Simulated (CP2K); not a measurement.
# CH4O2Sn (SMILES O=[CH][SnH2][OH]), step by step

Aim: a geometry optimisation (PM3), then vibrational wavenumbers of CH4O2Sn. 

The results are computed with CP2K 2026.2.

3 further runs of the same task are left out: 3 that didn't finish.

## Step 1: The system as given

The species is CH4O2Sn (8 atoms), meant as a singlet with charge 0. SMILES: `O=[CH][SnH2][OH]`. All atoms were displaced at random from a relaxed shape. The run starts from this shape.

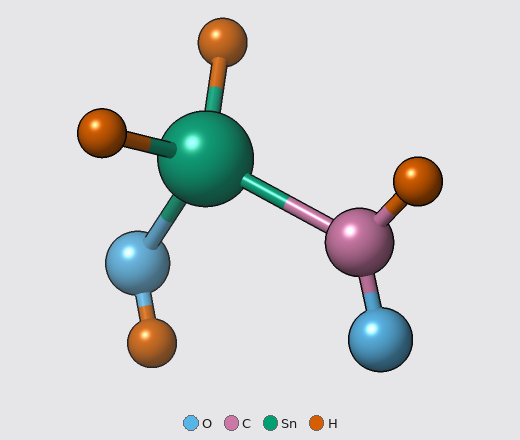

Viewed from a chosen angle; oxygen blue, carbon pink, tin teal, hydrogen orange.

## Step 2: A structure relaxation at PM3 (run 1)

mol.inp reads:

```
&GLOBAL
 PROJECT mol
 RUN_TYPE GEO_OPT
 PRINT_LEVEL LOW
&END

&FORCE_EVAL
 METHOD QS
 &DFT
  &QS
   METHOD PM3
   EPS_DEFAULT 1.0E-10
   &SE
    &COULOMB
     CUTOFF [angstrom] 50
     RC_RANGE [angstrom] 0
    &END
    &EXCHANGE
     CUTOFF [angstrom] 50
     RC_RANGE [angstrom] 0
    &END
   &END
  &END
  &POISSON
   PERIODIC NONE
   POISSON_SOLVER ANALYTIC
  &END
  ! SCF settings
  &SCF
   SCF_GUESS ATOMIC
   EPS_SCF 1.0E-07
   MAX_SCF 150
   &DIAGONALIZATION
    ALGORITHM STANDARD
   &END
   &MIXING
    METHOD DIRECT_P_MIXING
    ALPHA 0.4
   &END
  &END
  ! extra output
  &PRINT
   &MOMENTS
    PERIODIC F
    REFERENCE COM
    MAX_MOMENT 1
   &END
   &MULLIKEN OFF
   &END
   &HIRSHFELD OFF
   &END
  &END
 &END
 ! structure
 &SUBSYS
  &CELL
   ABC 15.2 16 16
   PERIODIC NONE
  &END
  &COORD
   UNIT bohr
   O     -1.9550861    -0.2654990    -3.8603495
   C     -0.9418017     1.2526692    -2.5231623
   Sn     0.8873077     0.4143678     1.2008491
   O     -0.4136289    -2.9617224     2.3209427
   H     -0.7681661     3.3478388    -3.0892506
   H      0.0410089     2.2313017     3.7259201
   H      4.1248526     0.1202811     1.1722576
   H     -0.9154778    -4.1377859     0.9742464
  &END
  &TOPOLOGY
   &CENTER_COORDINATES
   &END
  &END
 &END
&END

&MOTION
 &GEO_OPT
  OPTIMIZER BFGS
  MAX_ITER 100
  MAX_FORCE 1.0E-04
  RMS_FORCE 6.7E-05
 &END
 ! extra output
 &PRINT
  &TRAJECTORY
   &EACH
    GEO_OPT 1
   &END
  &END
  &FORCES ON
   &EACH
    GEO_OPT 1
   &END
  &END
  &RESTART OFF
  &END
  &RESTART_HISTORY OFF
  &END
 &END
&END
```

On the command line:

```console
$ OMP_NUM_THREADS=1 cp2k.psmp -i mol.inp > mol.out 2>&1
```

Output:

```text
CP2K| version string:                                       CP2K version 2026.2
 CP2K| Input file name                                                   mol.inp

 GLOBAL| Basis set file name                                           BASIS_SET
 GLOBAL| Potential file name                                           POTENTIAL
 GLOBAL| Coordinate file name                                      __STD_INPUT__
 GLOBAL| Method name                                                        CP2K
 GLOBAL| Project name                                                        mol
 GLOBAL| Run type                                                        GEO_OPT
 GLOBAL| FFT library                                                       FFTW3
 GLOBAL| Diagonalization library                                       ScaLAPACK
 GLOBAL| Global print level                                                  LOW
 GLOBAL| Total number of message passing processes                             1
 GLOBAL| Number of threads for this process                                    1
 GLOBAL| CPU model name                                 Intel(R) Xeon(R) 6975P-C

 GENERATE|  Preliminary Number of Bonds generated:                             0
 GENERATE|  Achieved consistency in connectivity generation.

                                   2008 - 2015

 SEMIEMPIRICAL|                             Coulomb Integral cutoff/taper values
 SEMIEMPIRICAL| Cutoff [a.u.]                                             94.486
 SEMIEMPIRICAL| Taper  [a.u.]                                             94.486
 SEMIEMPIRICAL| Range  [a.u.]                                              0.000

 SEMIEMPIRICAL|                            Exchange Integral cutoff/taper values
 SEMIEMPIRICAL| Cutoff [a.u.]                                             94.486
 SEMIEMPIRICAL| Taper  [a.u.]                                             94.486
 SEMIEMPIRICAL| Range  [a.u.]                                              0.000

 TOTAL NUMBERS AND MAXIMUM NUMBERS

  Total number of            - Atomic kinds:                                   4
                             - Atoms:                                          8
                             - Shell sets:                                    12
                             - Shells:                                        12
                             - Primitive Cartesian functions:                 72
                             - Cartesian basis functions:                     20
                             - Spherical basis functions:                     20

  Maximum angular momentum of the orbital basis functions:                     1

 SCF PARAMETERS         Density guess:                                    ATOMIC
                        --------------------------------------------------------
                        max_scf:                                             150
                        max_scf_history:                                       0
                        max_diis:                                              4
                        --------------------------------------------------------
                        eps_scf:                                        1.00E-07
                        eps_scf_history:                                0.00E+00
                        eps_diis:                                       1.00E-01
                        eps_eigval:                                     1.00E-05
                        --------------------------------------------------------
                        level_shift [a.u.]:                             0.000000
                        --------------------------------------------------------
                        Mixing method:                           DIRECT_P_MIXING
                        --------------------------------------------------------
                        No outer SCF

 BFGS| Use rational function optimization for step estimation:                NO
 BFGS| Use model Hessian for initial guess:                                  YES
 BFGS| Restart Hessian:                                                       NO
 BFGS| Trust radius:                                                       0.472

 *******************************************************************************
 ***                     STARTING GEOMETRY OPTIMIZATION                      ***
 ***                                   BFGS                                  ***
 *******************************************************************************

 Extrapolation method: initial_guess

 Number of electrons:                                                         24
 Number of occupied orbitals:                                                 12
 Number of molecular orbitals:                                                12

 Number of orbital functions:                                                 20
 Number of independent orbital functions:                                     20

 SCF WAVEFUNCTION OPTIMIZATION

[... 95 lines left out ...]
  *** SCF run converged in    20 steps ***
[... 39 lines left out ...]
 OPT| Convergence limit for maximum gradient                        0.0001000000
[... 72 lines left out ...]
 OPT| Total energy [hartree]                                      -31.1599000896
[... 73 lines left out ...]
  Heat of formation [kcal/mol]:                               -47.78687268139168
[... 33 lines left out ...]
 OPT| Convergence limit for RMS gradient                            0.0000670000
[... 75 lines left out ...]
 OPT| Maximum step size is converged                                          NO
[... 64 lines left out ...]
 SE_DIPOLE| Moment [a.u.]          -0.37174624      -0.79870284       0.33665708
[... 50 lines left out ...]
  Step     Update method      Time    Convergence         Total energy    Change
[... 59 lines left out ...]
 OPT| RMS step size is converged                                              NO
[... 69 lines left out ...]
 SE_DIPOLE| Derivative [a.u.]       0.00000000       0.00000000       0.00000000
[... 75 lines left out ...]
  Total energy [eV]:                                         -847.92764544176407
[... 33 lines left out ...]
 OPT| Maximum gradient is converged                                           NO
[... 70 lines left out ...]
 OPT| Convergence limit for maximum step size                       0.0030000000
[... 71 lines left out ...]
 SE_DIPOLE| Dipole type                                             non-periodic
[... 32 lines left out ...]
 OPT| RMS gradient is converged                                               NO
[... 74 lines left out ...]
 OPT| Convergence limit for RMS step size                           0.0015000000
[... 61 lines left out ...]
 SE_DIPOLE| Moment [Debye]         -0.95247315      -1.82516258       0.89866375
[... 70 lines left out ...]
  *** SCF run converged in    18 steps ***
[... 39 lines left out ...]
 OPT| Convergence limit for maximum gradient                        0.0001000000
[... 66 lines left out ...]
 OPT| Total energy [hartree]                                      -31.1609324644
[... 65 lines left out ...]
 OPT| Maximum step size is converged                                          NO
[... 59 lines left out ...]
 SE_DIPOLE| Moment [a.u.]          -0.55714117      -0.64468260       0.27851481
[... 50 lines left out ...]
  Step     Update method      Time    Convergence         Total energy    Change
[... 56 lines left out ...]
 OPT| RMS step size is converged                                              NO
[... 61 lines left out ...]
 SE_DIPOLE| Derivative [a.u.]       0.00000000       0.00000000       0.00000000
[... 73 lines left out ...]
  Total energy [eV]:                                         -847.93549634820079
[... 33 lines left out ...]
 OPT| Maximum gradient is converged                                           NO
[... 73 lines left out ...]
 OPT| Convergence limit for maximum step size                       0.0030000000
[... 63 lines left out ...]
 SE_DIPOLE| Dipole type                                             non-periodic
[... 32 lines left out ...]
 OPT| RMS gradient is converged                                               NO
[... 75 lines left out ...]
 OPT| Convergence limit for RMS step size                           0.0015000000
[... 62 lines left out ...]
 SE_DIPOLE| Moment [Debye]         -1.39905566      -1.61467317       0.60550533
[... 71 lines left out ...]
  *** SCF run converged in    19 steps ***
[... 39 lines left out ...]
 OPT| Convergence limit for maximum gradient                        0.0001000000
[... 66 lines left out ...]
 OPT| Total energy [hartree]                                      -31.1610634103
[... 73 lines left out ...]
  Heat of formation [kcal/mol]:                               -48.33621906120294
[... 33 lines left out ...]
 OPT| Convergence limit for RMS gradient                            0.0000670000
[... 73 lines left out ...]
 OPT| Maximum step size is converged                                          NO
[... 64 lines left out ...]
 SE_DIPOLE| Moment [a.u.]          -0.52229013      -0.63884809       0.23865312
[... 50 lines left out ...]
  Step     Update method      Time    Convergence         Total energy    Change
[... 56 lines left out ...]
 OPT| RMS step size is converged                                             YES
[... 60 lines left out ...]
 SE_DIPOLE| Derivative [a.u.]       0.00000000       0.00000000       0.00000000
[... 1 line left out ...]
 ENERGY| Total FORCE_EVAL ( QS ) energy [hartree]            -31.161065295840643

 OPT| **************************************************************************
 OPT| Step number                                                             46
 OPT| Optimization method                                                   BFGS
 OPT| Total energy [hartree]                                      -31.1610652958
 OPT| Effective energy change [hartree]                            -0.0000000016
 OPT| Predicted energy change [hartree]                            -0.0000000011
 OPT| Scaling factor                                                0.0000000000
 OPT| Step size                                                     0.0005926416
 OPT| Trust radius                                                  0.4724315332
 OPT| Decrease in energy                                                     YES
 OPT| Used time [s]                                                        0.018
 OPT|
 OPT| Maximum step size                                             0.0005926416
 OPT| Convergence limit for maximum step size                       0.0030000000
 OPT| Maximum step size is converged                                         YES
 OPT|
 OPT| RMS step size                                                 0.0001753050
 OPT| Convergence limit for RMS step size                           0.0015000000
 OPT| RMS step size is converged                                             YES
 OPT|
 OPT| Maximum gradient                                              0.0000058210
 OPT| Convergence limit for maximum gradient                        0.0001000000
 OPT| Maximum gradient is converged                                          YES
 OPT|
 OPT| RMS gradient                                                  0.0000021036
 OPT| Convergence limit for RMS gradient                            0.0000670000
 OPT| RMS gradient is converged                                              YES
 OPT| **************************************************************************
 OPT| Estimated peak process memory after this step [MiB]                    188

 *******************************************************************************
 ***                    GEOMETRY OPTIMIZATION COMPLETED                      ***
 *******************************************************************************

 write_final_structure: Optimization converged, writing XYZ file gladly:
  mol-FINAL-1_46.xyz

 write_final_structure: Optimization converged, writing CIF file gladly:
  mol-FINAL-1_46.cif

 write_final_structure: Done!

                    Reevaluating energy at the minimum

 Extrapolation method: ASPC

 Number of electrons:                                                         24
 Number of occupied orbitals:                                                 12
 Number of molecular orbitals:                                                12

 Number of orbital functions:                                                 20
 Number of independent orbital functions:                                     20

 SCF WAVEFUNCTION OPTIMIZATION

  Step     Update method      Time    Convergence         Total energy    Change
  ------------------------------------------------------------------------------
     1 P_Mix/Diag. 0.40E+00    0.0     0.00315635       -31.1610309629 -3.12E+01
     2 P_Mix/Diag. 0.40E+00    0.0     0.00246422       -31.1610399508 -8.99E-06
     3 DIIS/Diag.  0.34E-03    0.0     0.00344170       -31.1610471180 -7.17E-06
     4 DIIS/Diag.  0.14E-03    0.0     0.00031111       -31.1610649595 -1.78E-05
     5 DIIS/Diag.  0.23E-03    0.0     0.00019249       -31.1610647466  2.13E-07
     6 DIIS/Diag.  0.19E-03    0.0     0.00125531       -31.1610648826 -1.36E-07
     7 DIIS/Diag.  0.82E-05    0.0     0.00004177       -31.1610652948 -4.12E-07
     8 DIIS/Diag.  0.15E-05    0.0     0.00000376       -31.1610652958 -9.70E-10
     9 DIIS/Diag.  0.82E-06    0.0     0.00000346       -31.1610652958 -2.87E-11
    10 DIIS/Diag.  0.27E-06    0.0     0.00000078       -31.1610652958 -9.56E-12
    11 DIIS/Diag.  0.16E-06    0.0     0.00000032       -31.1610652958 -8.42E-13
    12 DIIS/Diag.  0.13E-06    0.0     0.00000042       -31.1610652958 -2.38E-13
    13 DIIS/Diag.  0.73E-07    0.0     0.00000026       -31.1610652958 -1.99E-13
    14 DIIS/Diag.  0.11E-06    0.0     0.00000020       -31.1610652958  8.53E-14
    15 DIIS/Diag.  0.79E-07    0.0     0.00000010       -31.1610652958 -1.21E-13

  *** SCF run converged in    15 steps ***

  Core-core repulsion energy [eV]:                           1264.26515468579578
  Core Hamiltonian energy [eV]:                             -1355.51360350605000
  Two-electron integral energy [eV]:                        -1513.37452064816216
  Electronic energy [eV]:                                   -2112.20086383013086

  Total energy [eV]:                                         -847.93570914433531

  Atomic reference energy [eV]:                               845.83964274418361
  Heat of formation [kcal/mol]:                               -48.33644330922247

 SE_DIPOLE| Dipole type                                             non-periodic
 SE_DIPOLE| Moment [a.u.]          -0.52304014      -0.63888497       0.23884748
 SE_DIPOLE| Moment [Debye]         -1.32943531      -1.62388347       0.60708967
 SE_DIPOLE| Derivative [a.u.]       0.00000000       0.00000000       0.00000000

 ENERGY| Total FORCE_EVAL ( QS ) energy [hartree]            -31.161065295840665

 MEMORY| Estimated peak process memory [MiB]                                 188

 -------------------------------------------------------------------------------
 -                                                                             -
 -                                T I M I N G                                  -
 -                                                                             -
 -------------------------------------------------------------------------------
 SUBROUTINE                       CALLS  ASD         SELF TIME        TOTAL TIME
                                MAXIMUM       AVERAGE  MAXIMUM  AVERAGE  MAXIMUM
 CP2K                                 1  1.0    0.003    0.003    1.023    1.023
 cp_geo_opt                           1  2.0    0.000    0.000    1.017    1.017
 geoopt_bfgs                          1  3.0    0.007    0.007    1.017    1.017
 cp_eval_at                          48  4.0    0.005    0.005    0.982    0.982
 qs_forces                           47  5.0    0.003    0.003    0.961    0.961
 qs_energies                         48  6.0    0.002    0.002    0.925    0.925
 scf_env_do_scf                      48  7.0    0.001    0.001    0.859    0.859
 scf_env_do_scf_inner_loop          882  8.0    0.032    0.032    0.858    0.858
 qs_scf_new_mos                     882  9.0    0.006    0.006    0.601    0.601
 calculate_dm_sparse                929 10.0    0.001    0.001    0.321    0.321
 cp_dbcsr_plus_fm_fm_t              929 11.0    0.005    0.005    0.319    0.319
 dbcsr_multiply_generic             929 12.0    0.019    0.019    0.253    0.253
 rebuild_ks_matrix                  929  9.8    0.001    0.001    0.188    0.188
 build_se_fock_matrix               929 10.8    0.005    0.005    0.187    0.187
 qs_ks_update_qs_env                882  9.0    0.002    0.002    0.178    0.178
 -------------------------------------------------------------------------------

 -------------------------------------------------------------------------------
```

Run time: 1.9 s. Hardware: 1 thread of Intel Xeon 6975P-C (Granite Rapids), shared host; peak memory 0.18 GiB.

The path in brief:

```
step  energy from the first frame kept (eV)  largest force (eV/Å)
   1                                 0.0000                0.6246
   3                                -0.0269                0.2659
   5                                -0.0389                0.1144
   7                                -0.0412                0.1037
   9                                -0.0444                0.1016
  11                                -0.0463                0.0665
  13                                -0.0470                0.0396
  15                                -0.0476                0.0764
  17                                -0.0488                0.0633
  19                                -0.0494                0.0738
  21                                -0.0498                0.0803
  23                                -0.0501                0.0176
  25                                -0.0502                0.0081
  27                                -0.0502                0.0161
  29                                -0.0503                0.0072
  31                                -0.0503                0.0079
  33                                -0.0504                0.0175
  35                                -0.0505                0.0209
  37                                -0.0506                0.0258
  39                                -0.0507                0.0234
  41                                -0.0507                0.0741
  43                                -0.0508                0.0038
  45                                -0.0508                0.0010
  47                                -0.0508                0.0003
```

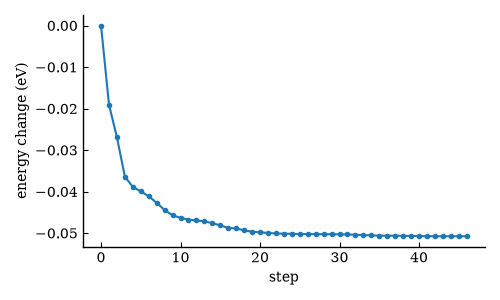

Energy along the run.

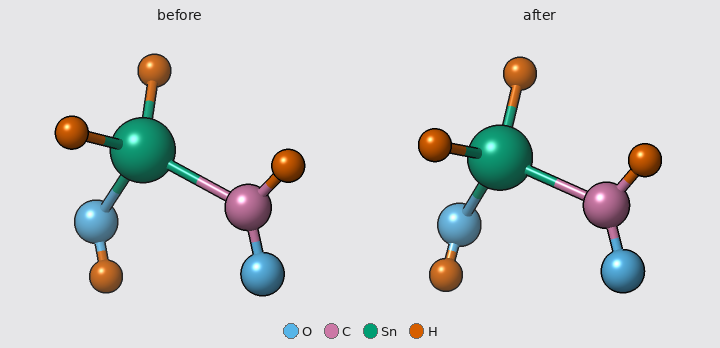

Before and after, at one scale.

After the run. Bond lengths: O1–C2 1.191 Å, C2–Sn3 2.213 Å, Sn3–O4 1.988 Å, C2–H5 1.098 Å, Sn3–H6 1.691 Å, Sn3–H7 1.693 Å, O4–H8 0.941 Å. Angles: O1–C2–Sn3 126.6°, C2–Sn3–O4 111.0°, O1–C2–H5 121.5°, Sn3–C2–H5 111.8°, C2–Sn3–H6 109.1°, C2–Sn3–H7 109.4°, O4–Sn3–H6 105.3°, O4–Sn3–H7 111.3°, Sn3–O4–H8 116.5°, H6–Sn3–H7 110.8°.

[end of part 1 of 2]
